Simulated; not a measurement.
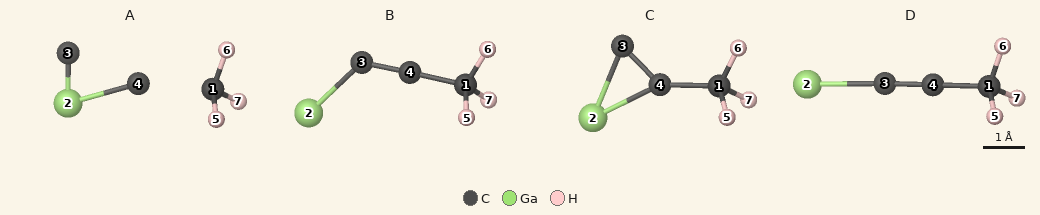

4 geometries from one relaxation of C$_{3}$H$_{3}$Ga, in shuffled order. A ball-and-stick model, seen at a tilt.



These are results of an electronic-structure code, RKS PBE-D4/def2-SVP, not measurements. (force threshold 0.03 eV/Å; at most 250 steps)

Question: Put them in the order of the run, from the start to the converged end.

Answer: A, C, B, D. They are steps 0, 5, 12, 19, at +1803.7 kJ/mol, +193.1 kJ/mol, +9.63 kJ/mol relative to the last. Over 18 accepted moves (19 points after the start) the energy falls by 1803.7 kJ/mol. Largest force component: 38 eV/Å at the start, 0.019 eV/Å at the end. The line search rejected the trial step at point 15 of the run, counted from 0. The largest move after the best rigid fit is that of C3, 1.18 Å. By element the largest moves are C 1.18 Å, Ga 1.12 Å, H 0.13 Å. Near-neighbour distances that change, for instance: Ga2–C4 1.924 → 3.253 Å, Ga2–C3 1.272 → 2.010 Å, C3–C4 1.924 → 1.243 Å, C1–C4 1.926 → 1.455 Å. New bonds form: C1–C4 (1.93 → 1.45 Å), C3–C4 (1.92 → 1.24 Å). Bonds break: Ga2–C4 (1.92 → 3.25 Å). The run took 41 s on 2 threads of Intel Xeon Platinum 8259CL @ 2.50GHz, with other jobs on the host.
